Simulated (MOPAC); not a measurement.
**BNH6 (SMILES [BH3-][NH3+]): a chain of runs**

Aim: a geometry optimisation (singlet BNH6, AM1), then the harmonic vibrations (singlet BNH6, AM1), then energy and one-electron properties (singlet BNH6, AM1), then the energy (triplet BNH6, AM1), then a geometry optimisation (triplet BNH6, AM1) of BH6N. 

Program for the calculation: MOPAC 23.2.5.

6 further runs of the same task are left out: 5 that didn't finish, 1 set aside as unsound or not needed.

**1. The molecule**

BNH6: 8 atoms, total charge 0, spin state singlet. SMILES: `[BH3-][NH3+]`. The coordinates come from a PBE0-D4/def2-TZVP relaxation. The run starts from this shape.

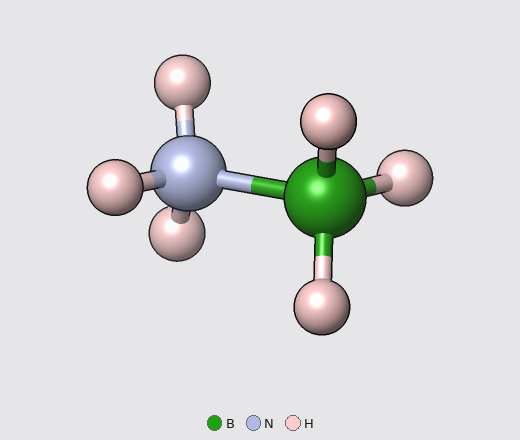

Viewed from a chosen angle; boron green, nitrogen light blue, hydrogen pink.

**2. A geometry optimisation at AM1 (run 1)**

Input file bh6n.mop:

```
AM1 SINGLET LBFGS CYCLES=300 PRECISE GNORM=0.05 THREADS=1 AUX(PRECISION=6)
BH6N
[BH3-][NH3+]
B     0.000000  0    0.000000  0    0.000000  0   0   0   0
N     1.638759  1    0.000000  0    0.000000  0   1   0   0
H     1.212228  1  105.265460  1    0.000000  0   1   2   0
H     1.212215  1  113.328500  1 -114.508820  1   1   3   2
H     1.212161  1  113.332180  1  130.979020  1   1   4   3
H     1.014890  1  110.908910  1   59.941100  1   2   1   5
H     1.014951  1  107.990250  1  121.723990  1   2   6   1
H     1.014915  1  107.999340  1  116.549120  1   2   6   7
```

On the command line:

```sh
$ mopac bh6n.mop
```

bh6n.out:

```text
MOPAC v23.2.5
AM1 CALCULATION RESULTS
[...]
 *  GNORM      - EXIT WHEN GRADIENT NORM DROPS BELOW 0.050
[...]
           Empirical Formula: H6 N B  =     8 atoms
      MOLECULAR POINT GROUP   :   C3v
[...]
 CYCLE:     1 TIME:   0.008 TIME LEFT:  2.00D  GRAD.:    38.404 HEAT: -17.30593
[...]
 CYCLE:    18 TIME:   0.000 TIME LEFT:  2.00D  GRAD.:     0.033 HEAT: -19.30372
[...]
     HERBERTS TEST WAS SATISFIED IN BFGS
     SCF FIELD WAS ACHIEVED
[...]
          FINAL HEAT OF FORMATION =        -19.30372 KCAL/MOL =     -80.76676 KJ/MOL
          COSMO AREA              =         76.50 SQUARE ANGSTROMS
          COSMO VOLUME            =         57.70 CUBIC ANGSTROMS
          GRADIENT NORM           =          0.03275          =       0.01158 PER ATOM
          IONIZATION POTENTIAL    =          9.936659 EV
          HOMO LUMO ENERGIES (EV) =         -9.937  1.979
          NO. OF FILLED LEVELS    =          7
          MOLECULAR WEIGHT        =         30.8641         POINT GROUP:  C3v
[...]
 DIPOLE           X         Y         Z       TOTAL
 POINT-CHG.     5.000    -0.000     0.000     5.000
 HYBRID         0.774     0.000     0.000     0.774
 SUM            5.774    -0.000     0.000     5.774
[...]
 * JOB ENDED NORMALLY *
[...]
```

It took 0.06 s on 1 thread of Arm Neoverse N1, shared host.

The path in brief:

```
step  energy from the first frame kept (eV)
   0                                 0.0000
   1                                -0.0006
   2                                -0.0703
   3                                -0.0768
   4                                -0.0788
   5                                -0.0839
   6                                -0.0859
   7                                -0.0862
   8                                -0.0865
   9                                -0.0865
  10                                -0.0866
  11                                -0.0866
  12                                -0.0866
  13                                -0.0866
  14                                -0.0866
  15                                -0.0866
  16                                -0.0866
  17                                -0.0866
```

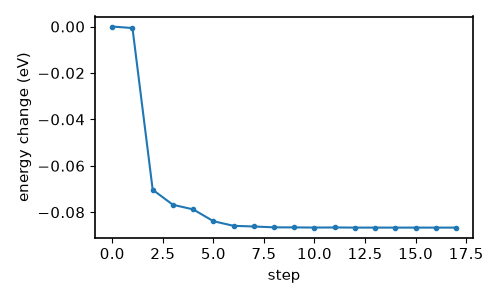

Energy along the run.

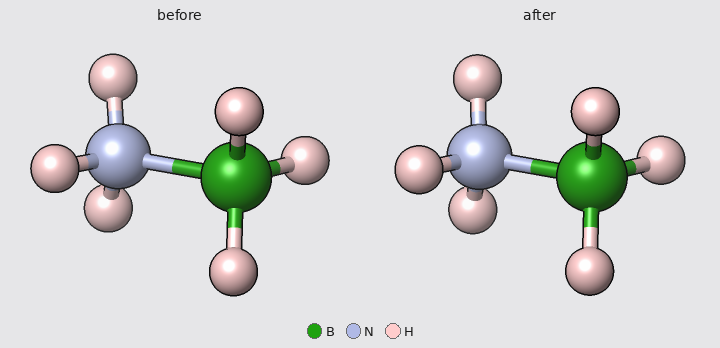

Before and after, at one scale.

After the run. Bond lengths: B1–N2 1.562 Å, B1–H3 1.209 Å, B1–H4 1.209 Å, B1–H5 1.209 Å, N2–H6 1.007 Å, N2–H7 1.007 Å, N2–H8 1.007 Å. Some angles: B1–N2–H6 108.5°, B1–N2–H7 108.5°, B1–N2–H8 108.5°, N2–B1–H3 105.5°, N2–B1–H4 105.6°, N2–B1–H5 105.6°, H6–N2–H7 110.5°, H6–N2–H8 110.5°, H7–N2–H8 110.5°, H3–B1–H4 113.1°.

**3. Vibrational wavenumbers at AM1 (run 2)**

Input file bh6n.mop:

```
AM1 FORCE THERMO PRECISE AUX(PRECISION=6) T=10M THREADS=1
BH6N charge 0

B      0.000000 1     0.000000 1     0.000000 1
N      1.561673 1     0.000000 1     0.000000 1
H     -0.323955 1     1.164920 1     0.000000 1
H     -0.324183 1    -0.582323 1    -1.008841 1
H     -0.324155 1    -0.582414 1     1.008802 1
H      1.880843 1    -0.955296 1    -0.000596 1
H      1.880484 1     0.477126 1     0.827742 1
H      1.880599 1     0.478201 1    -0.827072 1
```

On the command line:

```sh
$ mopac bh6n.mop
```

bh6n.out:

```text
MOPAC v23.2.5
AM1 CALCULATION RESULTS
[...]
           Empirical Formula: H6 N B  =     8 atoms
      MOLECULAR POINT GROUP   :   C3v
[...]
 DIPOLE           X         Y         Z       TOTAL
 POINT-CHG.     5.000    -0.000     0.000     5.000
 HYBRID         0.774     0.000     0.000     0.774
 SUM            5.774    -0.000     0.000     5.774
          GRADIENT NORM =   0.05946
[...]
          ZERO POINT ENERGY      47.162 KCAL/MOL
[...]
 FREQUENCY           203.97         N 2 -- H 7         +25.0% (281.4%)      0.0%
[...]
 FREQUENCY           759.83         N 2 -- H 7         +26.7% ( 77.9%)      2.1%
[...]
 FREQUENCY          3137.20         B 1 -- H 3         +33.3% ( 56.7%)     96.1%
[...]
 FREQUENCY          3191.41         B 1 -- H 5         +60.0% ( 79.6%)     99.0%
[...]
 FREQUENCY          3387.69         N 2 -- H 8         +65.3% ( 83.1%)     99.4%
[...]
 FREQUENCY          3482.09         N 2 -- H 7         +33.3% ( 55.4%)     98.3%
[...]
           FORCE CONSTANT IN CARTESIAN COORDINATES (Millidynes/A)
    ATOM   CHEMICAL       X               Y               Z
   NUMBER   SYMBOL  FORCE CONSTANT  FORCE CONSTANT  FORCE CONSTANT
      1       B        4.452896        8.550928        8.550928
      2       N        6.405139       10.211984       10.211984
      3       H        0.979865        5.133331        0.490017
      4       H        0.979917        1.650538        3.972757
      5       H        0.979934        1.651091        3.972187
      6       H        1.293201        6.001876        0.981597
      7       H        1.293267        2.236330        4.747078
      8       H        1.293288        2.236927        4.746458
[...]
 * JOB ENDED NORMALLY *
[...]
```

It took 0.1 s on 1 thread of Arm Neoverse N1, shared host.

**4. The charge distribution at AM1 (run 3)**

bh6n.mop, as its differences from that of step 3:

```diff
@@ -1,3 +1,3 @@
-AM1 FORCE THERMO PRECISE AUX(PRECISION=6) T=10M THREADS=1
-BH6N charge 0
+AM1 PL MULLIK DENSITY 1SCF AUX(PRECISION=9) THREADS=1
+
```

On the command line:

```sh
$ mopac bh6n.mop
```

bh6n.out:

```text
MOPAC v23.2.5
AM1 CALCULATION RESULTS
[...]
           Empirical Formula: H6 N B  =     8 atoms
      MOLECULAR POINT GROUP   :   C3v
[...]
     SCF FIELD WAS ACHIEVED
[...]
          FINAL HEAT OF FORMATION =        -19.30372 KCAL/MOL =     -80.76676 KJ/MOL
          COSMO AREA              =         76.50 SQUARE ANGSTROMS
          COSMO VOLUME            =         57.70 CUBIC ANGSTROMS
          IONIZATION POTENTIAL    =          9.936646 EV
          HOMO LUMO ENERGIES (EV) =         -9.937  1.979
          NO. OF FILLED LEVELS    =          7
          MOLECULAR WEIGHT        =         30.8641         POINT GROUP:  C3v
[...]
              NET ATOMIC CHARGES AND DIPOLE CONTRIBUTIONS
  ATOM NO.   TYPE          CHARGE      No. of ELECS.   s-Pop       p-Pop
    1          B          -0.148491        3.1485     1.17699     1.97150
    2          N          -0.100796        5.1008     1.45210     3.64870
    3          H          -0.110317        1.1103     1.11032
    4          H          -0.110285        1.1103     1.11029
    5          H          -0.110276        1.1103     1.11028
    6          H           0.193365        0.8066     0.80664
    7          H           0.193401        0.8066     0.80660
    8          H           0.193400        0.8066     0.80660
 DIPOLE           X         Y         Z       TOTAL
 POINT-CHG.     5.000    -0.000     0.000     5.000
 HYBRID         0.774     0.000     0.000     0.774
 SUM            5.774    -0.000     0.000     5.774
[...]
 * JOB ENDED NORMALLY *
[...]
```

Wall time 0.04 s (1 thread of Arm Neoverse N1, shared host).

Atomic charges (e):

```
atom  program's own  Mulliken
  B1         -0.148    -0.083
  N2         -0.101    -0.322
  H3         -0.110    -0.114
  H4         -0.110    -0.113
  H5         -0.110    -0.113
  H6         +0.193    +0.248
  H7         +0.193    +0.248
  H8         +0.193    +0.248
```

**5. The triplet: a single-point energy at AM1 (run 4)**

Input file bh6n.mop:

```
am1 uhf triplet 1scf disp aux(precision=6) t=10m threads=1
BH6N, AM1

B 0.000000 1 0.000000 1 0.000000 1
N 1.561673 1 0.000000 1 0.000000 1
H -0.323955 1 1.164920 1 0.000000 1
H -0.324183 1 -0.582323 1 -1.008841 1
H -0.324155 1 -0.582414 1 1.008802 1
H 1.880843 1 -0.955296 1 -0.000596 1
H 1.880484 1 0.477126 1 0.827742 1
H 1.880599 1 0.478201 1 -0.827072 1
```

On the command line:

```sh
$ mopac bh6n.mop
```

bh6n.out:

```text
MOPAC v23.2.5
AM1 CALCULATION RESULTS
[...]
           Empirical Formula: H6 N B  =     8 atoms
      MOLECULAR POINT GROUP   :   C3v
[...]
     SCF FIELD WAS ACHIEVED
[...]
                              SUM =        102.44833 KCAL/MOL = FINAL HEAT OF FORMATION
          TOTAL ENERGY            =       -354.40178 EV
          ELECTRONIC ENERGY       =       -939.54536 EV
          CORE-CORE REPULSION     =        585.14357 EV
          COSMO AREA              =         76.50 SQUARE ANGSTROMS
          COSMO VOLUME            =         57.70 CUBIC ANGSTROMS
          IONIZATION POTENTIAL    =          4.756409 EV
          ALPHA SOMO LUMO (EV)    =         -4.756  2.535
          BETA  SOMO LUMO (EV)    =         -9.698 -1.919
          NO. OF ALPHA ELECTRONS  =          8
          NO. OF BETA  ELECTRONS  =          6
          MOLECULAR WEIGHT        =         30.8641         POINT GROUP:  C3v
[...]
              NET ATOMIC CHARGES AND DIPOLE CONTRIBUTIONS
  ATOM NO.   TYPE          CHARGE      No. of ELECS.   s-Pop       p-Pop
    1          B          -0.080445        3.0804     1.43204     1.64840
    2          N          -0.126961        5.1270     1.57360     3.55336
    3          H           0.085326        0.9147     0.91467
    4          H          -0.127003        1.1270     1.12700
    5          H          -0.127366        1.1274     1.12737
    6          H           0.119389        0.8806     0.88061
    7          H           0.128521        0.8715     0.87148
    8          H           0.128540        0.8715     0.87146
 DIPOLE           X         Y         Z       TOTAL
 POINT-CHG.     2.711     1.231    -0.002     2.978
 HYBRID         0.261    -0.340     0.001     0.429
 SUM            2.973     0.891    -0.001     3.103
[...]
 * JOB ENDED NORMALLY *
[...]
```

Wall time 0.04 s (1 thread of Arm Neoverse N1, shared host).

**6. The triplet: a geometry optimisation at AM1 (run 5)**

Input file job.mop:

```
am1 triplet gnorm=0.05 uhf ef cycles=200 threads=1 aux(precision=6)
optimise of BH6N

B      0.000000 1     0.000000 1     0.000000 1
N      1.561673 1     0.000000 1     0.000000 1
H     -0.323955 1     1.164920 1     0.000000 1
H     -0.324183 1    -0.582323 1    -1.008841 1
H     -0.324155 1    -0.582414 1     1.008802 1
H      1.880843 1    -0.955296 1    -0.000596 1
H      1.880484 1     0.477126 1     0.827742 1
H      1.880599 1     0.478201 1    -0.827072 1
```

On the command line:

```sh
$ mopac job.mop
```

job.out:

```text
MOPAC v23.2.5
AM1 CALCULATION RESULTS
[...]
 *  GNORM      - EXIT WHEN GRADIENT NORM DROPS BELOW 0.050
[...]
           Empirical Formula: H6 N B  =     8 atoms
      MOLECULAR POINT GROUP   :   C3v
[...]
 CYCLE:     1 TIME:   0.008 TIME LEFT:  2.00D  GRAD.:   184.408 HEAT:  102.4483
[...]
 CYCLE:    62 TIME:   0.008 TIME LEFT:  2.00D  GRAD.:     0.030 HEAT:  63.14727
[...]
     SCF FIELD WAS ACHIEVED
[...]
          FINAL HEAT OF FORMATION =         63.14728 KCAL/MOL =     264.20822 KJ/MOL
          COSMO AREA              =         77.14 SQUARE ANGSTROMS
          COSMO VOLUME            =         57.74 CUBIC ANGSTROMS
          GRADIENT NORM           =          0.03003          =       0.01062 PER ATOM
          IONIZATION POTENTIAL    =          5.735754 EV
          ALPHA SOMO LUMO (EV)    =         -5.736  2.532
          BETA  SOMO LUMO (EV)    =        -10.530  1.952
          NO. OF ALPHA ELECTRONS  =          8
          NO. OF BETA  ELECTRONS  =          6
          MOLECULAR WEIGHT        =         30.8641         POINT GROUP:  C1
[...]
 DIPOLE           X         Y         Z       TOTAL
 POINT-CHG.     3.991    -0.001     0.497     4.022
 HYBRID         0.107    -0.249     0.260     0.376
 SUM            4.099    -0.250     0.756     4.175
[...]
                    (S**2)  =    2.007670
[...]
 * JOB ENDED NORMALLY *
[...]
```

Run time: 0.14 s. Hardware: 1 thread of Arm Neoverse N1, shared host.

Steps, from the record of the run:

```
step  energy from the first frame kept (eV)  largest force (eV/Å)
   0                                 0.0000                6.3131
   3                                -0.8364                1.9069
   6                                -0.9910                0.6592
   9                                -1.0937                1.2833
  12                                -1.3171                0.6931
  15                                -1.3960                0.4240
  18                                -1.5639                0.5973
  21                                -1.6441                0.7263
  24                                -1.6924                0.2711
  27                                -1.7036                0.0572
  30                                -1.7039                0.0212
  33                                -1.7041                0.0079
  36                                -1.7041                0.0038
  39                                -1.7041                0.0041
  42                                -1.7041                0.0022
  45                                -1.7041                0.0055
  48                                -1.7041                0.0040
  51                                -1.7042                0.0034
  54                                -1.7042                0.0091
  57                                -1.7042                0.0016
  60                                -1.7043                0.0040
  61                                -1.7043                0.0007
```

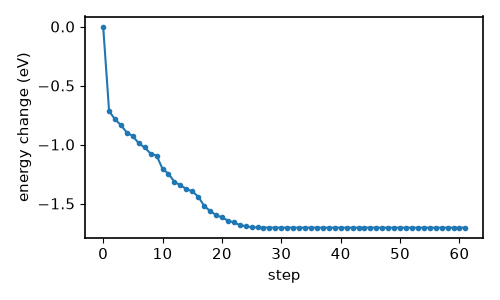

Energy along the run.

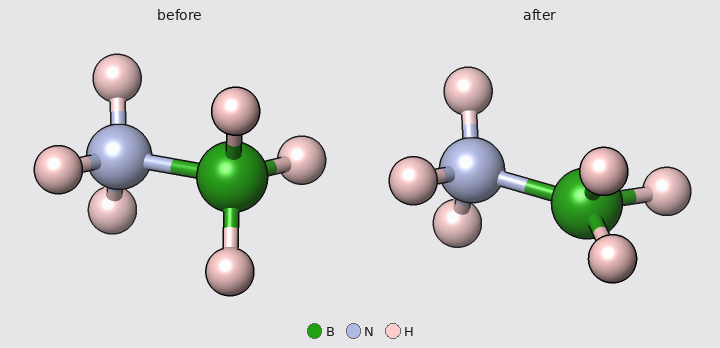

Before and after, at one scale.

After the run. Bond lengths: B1–N2 1.557 Å, B1–H3 1.348 Å, B1–H4 1.209 Å, B1–H5 1.281 Å, N2–H6 1.020 Å, N2–H7 1.012 Å, N2–H8 1.014 Å. Some angles: B1–N2–H6 114.1°, B1–N2–H7 109.9°, B1–N2–H8 105.5°, N2–B1–H3 129.7°, N2–B1–H4 118.1°, N2–B1–H5 114.0°, H6–N2–H7 109.2°, H6–N2–H8 109.1°, H7–N2–H8 109.0°, H3–B1–H4 111.5°.

**7. Outcome**

| quantity | value |
| --- | --- |
| run 1, AM1: dipole moment | 5.77 D |
| run 1, AM1: HOMO energy | -9.94 eV |
| run 1, AM1: LUMO energy | 1.98 eV |
| run 1, AM1: HOMO–LUMO gap | 11.92 eV |
| run 1, AM1: heat of formation | -19.3 kcal/mol |
| triplet, run 4: total energy | -13.02403 Eh |
| triplet, run 4: dipole moment | 3.10 D |
| triplet, run 4: HOMO energy (over α and β) | -4.76 eV |
| triplet, run 4: LUMO energy (over α and β) | -1.92 eV |
| triplet, run 4: heat of formation | 102.4 kcal/mol |
| triplet, run 4: ⟨S²⟩ | 2.010 |
| triplet, run 5: dipole moment | 4.18 D |
| triplet, run 5: HOMO energy (over α and β) | -5.74 eV |
| triplet, run 5: LUMO energy (over α and β) | 1.95 eV |
| triplet, run 5: heat of formation | 63.1 kcal/mol |
| triplet, run 5: ⟨S²⟩ | 2.008 |
| vertical energy of the triplet above the singlet | 5.280 eV |
| adiabatic energy of the triplet above the singlet (no zero-point term) | 3.575 eV |

**Reading.** At this shape the triplet lies 5.28 eV (122 kcal/mol) above the singlet. The adiabatic energy of the triplet above the singlet (no zero-point term) is 3.58 eV (345 kJ/mol). The optimisation (run 1, AM1) took 17 steps and changed the energy by -0.087 eV. Mulliken charges (run 3, AM1) run from -0.32 on N2 to +0.25 on H7. The optimisation (triplet, run 5) took 61 steps and changed the energy by -1.704 eV.
